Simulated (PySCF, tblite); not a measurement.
# CCl2 (triplet): changes of charge

What do calculations give for the changes of charge of CCl2 (triplet) (`Cl[C]Cl`)?

Computed with tblite 0.8.0 and PySCF 2.14.0 and routines of our own; the level stands in each step. Atoms count from 0.

## Step 1: The system as given

3 atoms, charge 0, multiplicity 3; geometry from: start built from the parent or by distance geometry.

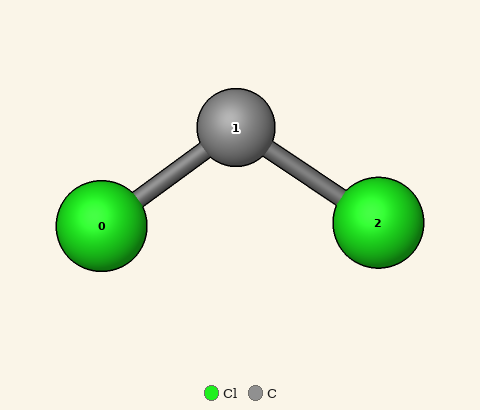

The starting geometry (chlorine green, carbon grey).

## Step 2: Geometry optimisation with GFN2-xTB

Job settings and geometry (Å):

```
{"job": {"kind": "relax", "xc": "GFN2-xTB", "basis": "xTB"}, "charge": 0, "multiplicity": 3}
Cl    -1.439600    -0.341900    -0.005300
C     -0.012700     0.678900    -0.023000
Cl     1.475300    -0.342100     0.003200
```

Started as:

```console
$ OMP_NUM_THREADS=1 python redox_run.py task.json out
```

This one command runs all jobs of the session in turn.

The log of the run:

```text
step      E/eV     max force
  0    -300.90521    3.469
  1    -301.16287    2.369
  2    -301.30454    1.491
  3    -301.33877    0.644
  4    -301.35883    0.436
  5    -301.38891    0.261
  6    -301.39142    0.101
  7    -301.39179    0.014
  8    -301.39179    0.001
```

The steps of the relaxation:

| step | energy from step 0 (eV) | largest force (eV/Å) |
| --- | --- | --- |
| 0 | 0.0000 | 3.4688 |
| 1 | -0.2577 | 2.3692 |
| 2 | -0.3993 | 1.4911 |
| 3 | -0.4336 | 0.6443 |
| 4 | -0.4536 | 0.4356 |
| 5 | -0.4837 | 0.2610 |
| 6 | -0.4862 | 0.1010 |
| 7 | -0.4866 | 0.0139 |
| 8 | -0.4866 | 0.0010 |

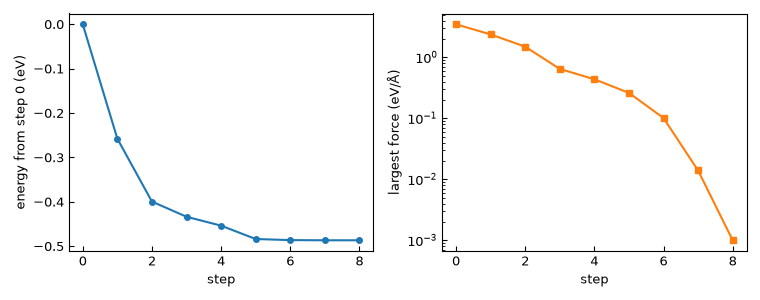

Energy and largest force along the relaxation.

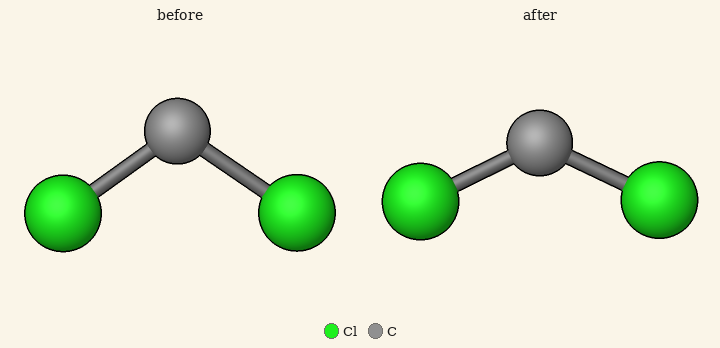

Before and after, at one scale.

Close pairs (by a distance rule), those that changed most:

| bond | before (Å) | after (Å) | change (Å) |
| --- | --- | --- | --- |
| C1–Cl2 | 1.805 | 1.654 | -0.151 |
| Cl0–C1 | 1.755 | 1.654 | -0.101 |

The end geometry stands in the next job.

## Step 3: Vibrational analysis with GFN2-xTB

Job settings and geometry (Å):

```
{"job": {"kind": "ir", "xc": "GFN2-xTB", "basis": "xTB"}, "charge": 0, "multiplicity": 3}
Cl    -1.479750    -0.247202    -0.007428
C      0.005997     0.478702    -0.018670
Cl     1.496715    -0.236576     0.000992
```

The log of the run:

```text
mode    cm-1     km/mol
  1     279.6      0.03
  2     690.7     14.56
  3     938.9      1.74
ZPE 11.419  H(298)-E 22.935  G(298)-E -58.458 kJ/mol  S 272.99 J/(mol K)
```

Which atoms move in the most intense modes:

```
cm⁻¹  km/mol                        atoms
 691    14.6  C1 58 %, Cl0 21 %, Cl2 21 %
 939     1.7                      C1 83 %
```

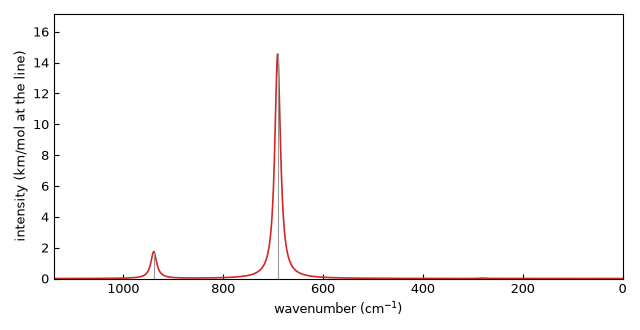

The infrared spectrum from these modes, unscaled. Lines are broadened to a width of 14 cm⁻¹ (Lorentzian).

## Step 4: Optimising the geometry at PBE0-D3(BJ)/ma-def2-SVP

Job settings and geometry (Å):

```
{"job": {"xc": "PBE0", "basis": "ma-def2-SVP", "d3": "d3bj", "grid": 1, "kind": "geom"}, "charge": 0, "multiplicity": 3}
Cl    -1.479750    -0.247202    -0.007428
C      0.005997     0.478702    -0.018670
Cl     1.496715    -0.236576     0.000992
```

The log of the run:

```text
step   0  E = -957.71370142  max force = 0.011563
step   1  E = -957.71418340  max force = 0.000284
step   2  E = -957.71418369  max force = 0.000017
optimisation converged
```

Run time: 3.9 s. Hardware: 1 thread of Arm Neoverse V1, shared host.

Along the way:

| step | energy from step 0 (eV) | largest force component (eV/Å) |
| --- | --- | --- |
| 0 | 0.0000 | 0.5946 |
| 1 | -0.0131 | 0.0146 |
| 2 | -0.0131 | 0.0009 |

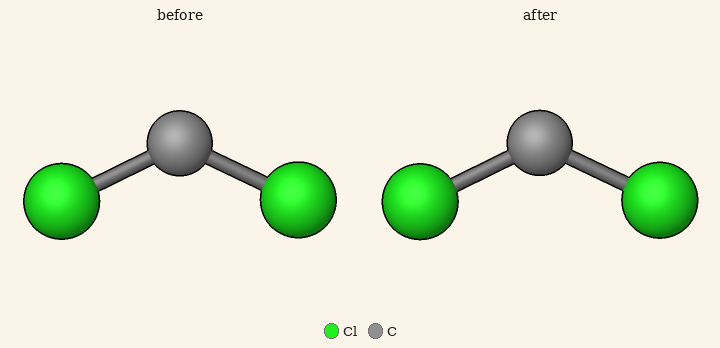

Before and after, at one scale.

Distances of close pairs at the start and the end, largest changes first:

```
  bond  before (Å)  after (Å)  change (Å)
C1–Cl2       1.654      1.675      +0.021
Cl0–C1       1.654      1.675      +0.021
```

The final coordinates are the input of the step that follows.

| at the end point | value |
| --- | --- |
| point group (found at 0.08 Å tolerance) | C2v |
| rotational constants (GHz, main isotopes) | 92.563, 3.182, 3.076 |
| dipole moment (D) | 0.36 |
| ⟨S²⟩ | 2.007 |

## Step 5: Harmonic vibrations (CCl2 (triplet)): PBE0-D3(BJ)/ma-def2-SVP

Job settings and geometry (Å):

```
{"job": {"xc": "PBE0", "basis": "ma-def2-SVP", "d3": "d3bj", "grid": 2, "kind": "hessian"}, "charge": 0, "multiplicity": 3}
Cl    -1.498458    -0.249926    -0.006801
C      0.005973     0.485385    -0.020229
Cl     1.515520    -0.239100     0.000850
```

The log of the run:

```text
coarse grid: 4336 points
cycle   1  E = -957.5946958091  dE =  3.586e-01  |g| = 1.682e-01  |ddm| = 1.728e+00
cycle   2  E = -957.5895702033  dE =  5.126e-03  |g| = 2.206e-01  |ddm| = 5.028e-01
cycle   3  E = -957.6162576223  dE = -2.669e-02  |g| = 4.176e-02  |ddm| = 2.636e-01
cycle   4  E = -957.6174831001  dE = -1.225e-03  |g| = 1.155e-02  |ddm| = 8.553e-02
cycle   5  E = -957.6176423986  dE = -1.593e-04  |g| = 3.052e-03  |ddm| = 3.457e-02
cycle   6  E = -957.6176552816  dE = -1.288e-05  |g| = 9.204e-04  |ddm| = 9.270e-03
cycle   7  E = -957.6176566602  dE = -1.379e-06  |g| = 1.982e-04  |ddm| = 3.822e-03
final grid: 34704 points
cycle   8  E = -957.7141740897  dE = -6.524e-06  |g| = 9.639e-04  |ddm| = 7.940e-03
cycle   9  E = -957.7141744483  dE = -3.586e-07  |g| = 6.095e-04  |ddm| = 2.358e-03
cycle  10  E = -957.7141746388  dE = -1.905e-07  |g| = 7.356e-05  |ddm| = 9.149e-04
cycle  11  E = -957.7141746413  dE = -2.537e-09  |g| = 6.079e-05  |ddm| = 1.572e-04
cycle  12  E = -957.7141746434  dE = -2.076e-09  |g| = 1.364e-05  |ddm| = 9.285e-05
cycle  13  E = -957.7141746436  dE = -1.842e-10  |g| = 3.619e-06  |ddm| = 2.839e-05
cycle  14  E = -957.7141746436  dE = -1.523e-11  |g| = 1.105e-06  |ddm| = 1.301e-05
converged SCF energy = -957.7141746436

mode    cm-1
  1     303.7
  2     694.7
  3    1028.3
ZPE 12.123  H(298)-E 23.518  G(298)-E -57.743 kJ/mol  S 272.55 J/(mol K)
```

Run time: 19 s. Hardware: 1 thread of Arm Neoverse V1, shared host; peak memory 0.74 GiB.

Zero-point energy 12.12 kJ/mol (xTB gave 11.42).

## Step 6: Single point (CCl2 (triplet)): wB97X-D3(BJ)/ma-def2-TZVP

Geometry: PBE0-D3(BJ)/ma-def2-SVP.

Job settings and geometry (Å):

```
{"job": {"kind": "sp", "xc": "wB97X", "basis": "ma-def2-TZVP", "d3": "d3bj", "grid": 2}, "charge": 0, "multiplicity": 3}
Cl    -1.498458    -0.249926    -0.006801
C      0.005973     0.485385    -0.020229
Cl     1.515520    -0.239100     0.000850
```

The log of the run:

```text
coarse grid: 4336 points
cycle   1  E = -958.3834137465  dE =  3.875e-01  |g| = 2.939e-01  |ddm| = 1.240e+00
cycle   2  E = -958.3897326927  dE = -6.319e-03  |g| = 3.136e-01  |ddm| = 4.507e-01
cycle   3  E = -958.4372905707  dE = -4.756e-02  |g| = 3.403e-02  |ddm| = 1.901e-01
cycle   4  E = -958.4386968031  dE = -1.406e-03  |g| = 1.566e-02  |ddm| = 6.576e-02
cycle   5  E = -958.4391424024  dE = -4.456e-04  |g| = 5.714e-03  |ddm| = 4.295e-02
cycle   6  E = -958.4392356341  dE = -9.323e-05  |g| = 1.994e-03  |ddm| = 2.375e-02
cycle   7  E = -958.4392474401  dE = -1.181e-05  |g| = 6.369e-04  |ddm| = 9.338e-03
cycle   8  E = -958.4392482005  dE = -7.604e-07  |g| = 1.810e-04  |ddm| = 2.154e-03
final grid: 34704 points
cycle   9  E = -958.4310405736  dE = -2.078e-05  |g| = 4.163e-03  |ddm| = 1.208e-02
cycle  10  E = -958.4310421788  dE = -1.605e-06  |g| = 2.027e-03  |ddm| = 2.692e-03
cycle  11  E = -958.4310429811  dE = -8.023e-07  |g| = 4.047e-04  |ddm| = 1.303e-03
cycle  12  E = -958.4310430721  dE = -9.099e-08  |g| = 1.122e-04  |ddm| = 2.977e-04
cycle  13  E = -958.4310430926  dE = -2.052e-08  |g| = 4.001e-05  |ddm| = 2.605e-04
cycle  14  E = -958.4310430963  dE = -3.706e-09  |g| = 1.402e-05  |ddm| = 1.395e-04
converged SCF energy = -958.4310430963
```

Run time: 3.7 s. Hardware: 1 thread of Arm Neoverse V1, shared host.

## Step 7: Single point (CCl₂+ (doublet)): wB97X-D3(BJ)/ma-def2-TZVP

Geometry: PBE0-D3(BJ)/ma-def2-SVP, that of another charge or spin state.

Job settings and geometry (Å):

```
{"job": {"kind": "sp", "xc": "wB97X", "basis": "ma-def2-TZVP", "d3": "d3bj", "grid": 2}, "charge": 1, "multiplicity": 2}
Cl    -1.498458    -0.249926    -0.006801
C      0.005973     0.485385    -0.020229
Cl     1.515520    -0.239100     0.000850
```

The log of the run:

```text
coarse grid: 4336 points
cycle   1  E = -957.9282474664  dE =  8.427e-01  |g| = 5.374e-01  |ddm| = 1.129e+00
cycle   2  E = -957.8201482184  dE =  1.081e-01  |g| = 8.082e-01  |ddm| = 8.403e-01
cycle   3  E = -958.1162408575  dE = -2.961e-01  |g| = 7.029e-02  |ddm| = 4.272e-01
cycle   4  E = -958.1184243367  dE = -2.183e-03  |g| = 2.281e-02  |ddm| = 8.018e-02
cycle   5  E = -958.1189872888  dE = -5.630e-04  |g| = 7.419e-03  |ddm| = 3.689e-02
cycle   6  E = -958.1191493642  dE = -1.621e-04  |g| = 3.028e-03  |ddm| = 2.486e-02
cycle   7  E = -958.1191806554  dE = -3.129e-05  |g| = 1.307e-03  |ddm| = 1.157e-02
cycle   8  E = -958.1191853430  dE = -4.688e-06  |g| = 5.039e-04  |ddm| = 4.043e-03
final grid: 34704 points
cycle   9  E = -958.1107817699  dE = -2.217e-05  |g| = 3.986e-03  |ddm| = 1.256e-02
cycle  10  E = -958.1107833852  dE = -1.615e-06  |g| = 1.935e-03  |ddm| = 2.436e-03
cycle  11  E = -958.1107841809  dE = -7.957e-07  |g| = 6.353e-04  |ddm| = 1.313e-03
cycle  12  E = -958.1107844485  dE = -2.676e-07  |g| = 2.146e-04  |ddm| = 4.600e-04
cycle  13  E = -958.1107845984  dE = -1.499e-07  |g| = 8.262e-05  |ddm| = 6.030e-04
cycle  14  E = -958.1107846285  dE = -3.009e-08  |g| = 2.738e-05  |ddm| = 3.225e-04
cycle  15  E = -958.1107846312  dE = -2.766e-09  |g| = 9.185e-06  |ddm| = 9.135e-05
converged SCF energy = -958.1107846312
```

Run time: 3.8 s. Hardware: 1 thread of Arm Neoverse V1, shared host.

## Step 8: Relaxing the molecule with GFN2-xTB

This step treats CCl2+ (doublet), labelled `Cl[C]=[Cl+]` (the label fixes atoms and charge, not where charge and spin sit).

Job settings and geometry (Å):

```
{"job": {"kind": "relax", "xc": "GFN2-xTB", "basis": "xTB"}, "charge": 1, "multiplicity": 2}
Cl    -1.482200    -0.256000    -0.012100
C     -0.004800     0.494000    -0.043200
Cl     1.533000    -0.246700     0.004000
```

The log of the run:

```text
step      E/eV     max force
  0    -288.62405    3.303
  1    -288.94367    1.874
  2    -289.02563    1.221
  3    -289.04311    0.371
  4    -289.04913    0.347
  5    -289.06253    0.089
  6    -289.06283    0.022
  7    -289.06284    0.001
```

Relaxation path:

```csv
step,energy from step 0 (eV),largest force (eV/Å)
0,0.0000,3.3030
1,-0.3196,1.8741
2,-0.4016,1.2206
3,-0.4191,0.3714
4,-0.4251,0.3469
5,-0.4385,0.0892
6,-0.4388,0.0224
7,-0.4388,0.0010
```

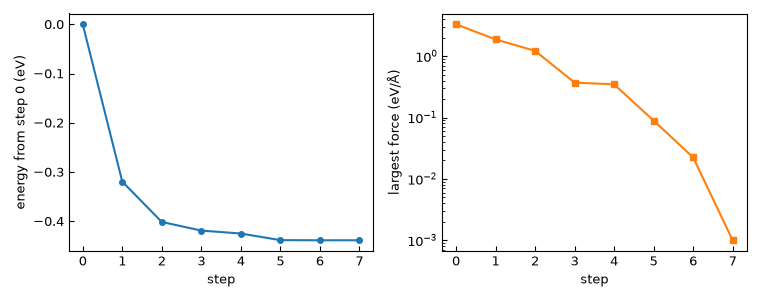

Energy and largest force along the relaxation.

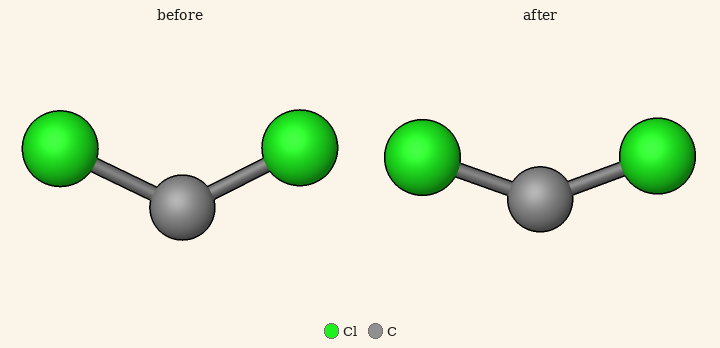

The geometry before (left) and after (right).

Close pairs (by a distance rule), those that changed most:

```csv
bond,before (Å),after (Å),change (Å)
C1–Cl2,1.708,1.573,-0.135
Cl0–C1,1.657,1.573,-0.084
```

The end geometry stands in the next job.

## Step 9: Vibrational analysis with GFN2-xTB

Job settings and geometry (Å):

```
{"job": {"kind": "ir", "xc": "GFN2-xTB", "basis": "xTB"}, "charge": 1, "multiplicity": 2}
Cl    -1.462545    -0.189574    -0.015457
C      0.013443     0.353983    -0.035806
Cl     1.495100    -0.173126    -0.000024
```

The log of the run:

```text
mode    cm-1     km/mol
  1     313.4      1.58
  2     732.1     13.14
  3    1168.5     30.86
ZPE 13.243  H(298)-E 24.532  G(298)-E -54.682 kJ/mol  S 265.69 J/(mol K)
```

Which atoms move in the most intense modes:

```
cm⁻¹  km/mol                        atoms
 313     1.6  C1 40 %, Cl0 30 %, Cl2 30 %
 732    13.1  C1 45 %, Cl2 27 %, Cl0 27 %
1168    30.9                      C1 84 %
```

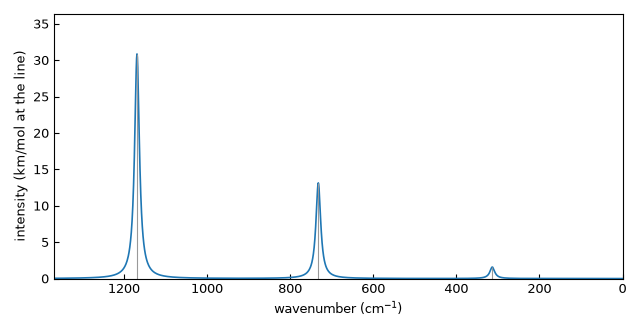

The infrared spectrum from these modes, unscaled. Lines are broadened to a width of 14 cm⁻¹ (Lorentzian).

## Step 10: Relaxing the molecule at PBE0-D3(BJ)/ma-def2-SVP

This step treats CCl2+ (doublet), labelled `Cl[C]=[Cl+]` (the label fixes atoms and charge, not where charge and spin sit).

Job settings and geometry (Å):

```
{"job": {"xc": "PBE0", "basis": "ma-def2-SVP", "d3": "d3bj", "grid": 1, "kind": "geom"}, "charge": 1, "multiplicity": 2}
Cl    -1.462545    -0.189574    -0.015457
C      0.013443     0.353983    -0.035806
Cl     1.495100    -0.173126    -0.000024
```

The log of the run:

```text
step   0  E = -957.39718586  max force = 0.015618
step   1  E = -957.39805734  max force = 0.001578
step   2  E = -957.39806748  max force = 0.000193
optimisation converged
```

Run time: 3.9 s. Hardware: 1 thread of Arm Neoverse V1, shared host.

Step by step:

```csv
step,energy from step 0 (eV),largest force component (eV/Å)
0,0.0000,0.8031
1,-0.0237,0.0811
2,-0.0240,0.0099
```

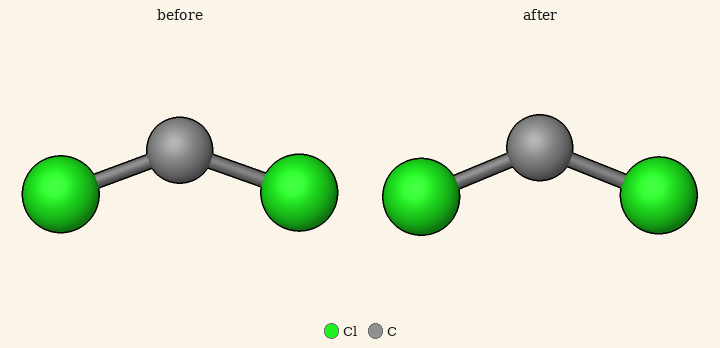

Before and after, at one scale.

Distances of close pairs at the start and the end, largest changes first:

| bond | before (Å) | after (Å) | change (Å) |
| --- | --- | --- | --- |
| Cl0–C1 | 1.573 | 1.591 | +0.018 |
| C1–Cl2 | 1.573 | 1.591 | +0.018 |

The end geometry stands in the next job.

```csv
at the end point,value
point group (found at 0.08 Å tolerance),C2v
"rotational constants (GHz, main isotopes)","137.2, 3.329, 3.250"
⟨S²⟩,0.756
```

## Step 11: Harmonic vibrations (CCl₂+ (doublet), Cl[C]=[Cl+]): PBE0-D3(BJ)/ma-def2-SVP

Job settings and geometry (Å):

```
{"job": {"xc": "PBE0", "basis": "ma-def2-SVP", "d3": "d3bj", "grid": 2, "kind": "hessian"}, "charge": 1, "multiplicity": 2}
Cl    -1.457180    -0.209543    -0.014884
C      0.013435     0.396205    -0.035063
Cl     1.489243    -0.196206    -0.003504
```

The log of the run:

```text
coarse grid: 4336 points
cycle   1  E = -957.2255204613  dE =  9.465e-01  |g| = 3.415e-01  |ddm| = 1.719e+00
cycle   2  E = -957.0990763433  dE =  1.264e-01  |g| = 6.293e-01  |ddm| = 9.902e-01
cycle   3  E = -957.2991288851  dE = -2.001e-01  |g| = 7.746e-02  |ddm| = 5.920e-01
cycle   4  E = -957.3020112405  dE = -2.882e-03  |g| = 1.119e-02  |ddm| = 1.086e-01
cycle   5  E = -957.3021817709  dE = -1.705e-04  |g| = 3.852e-03  |ddm| = 2.895e-02
cycle   6  E = -957.3022061277  dE = -2.436e-05  |g| = 1.627e-03  |ddm| = 1.004e-02
cycle   7  E = -957.3022116296  dE = -5.502e-06  |g| = 5.006e-04  |ddm| = 5.211e-03
final grid: 34704 points
cycle   8  E = -957.3980490529  dE = -6.285e-06  |g| = 1.188e-03  |ddm| = 8.048e-03
cycle   9  E = -957.3980485984  dE =  4.545e-07  |g| = 1.565e-03  |ddm| = 2.978e-03
cycle  10  E = -957.3980498568  dE = -1.258e-06  |g| = 4.149e-04  |ddm| = 1.818e-03
cycle  11  E = -957.3980499524  dE = -9.557e-08  |g| = 6.483e-05  |ddm| = 4.891e-04
cycle  12  E = -957.3980499620  dE = -9.590e-09  |g| = 2.854e-05  |ddm| = 1.794e-04
cycle  13  E = -957.3980499640  dE = -2.044e-09  |g| = 7.178e-06  |ddm| = 9.744e-05
cycle  14  E = -957.3980499642  dE = -1.578e-10  |g| = 4.569e-06  |ddm| = 3.026e-05
cycle  15  E = -957.3980499642  dE = -2.001e-11  |g| = 2.154e-06  |ddm| = 1.000e-05
converged SCF energy = -957.3980499642

mode    cm-1
  1     348.3
  2     771.9
  3    1273.0
ZPE 14.315  H(298)-E 25.445  G(298)-E -53.752 kJ/mol  S 265.63 J/(mol K)
```

Run time: 19 s. Hardware: 1 thread of Arm Neoverse V1, shared host; peak memory 0.77 GiB.

Zero-point energy 14.31 kJ/mol (xTB gave 13.24).

(Continued in part 2 of 4.)
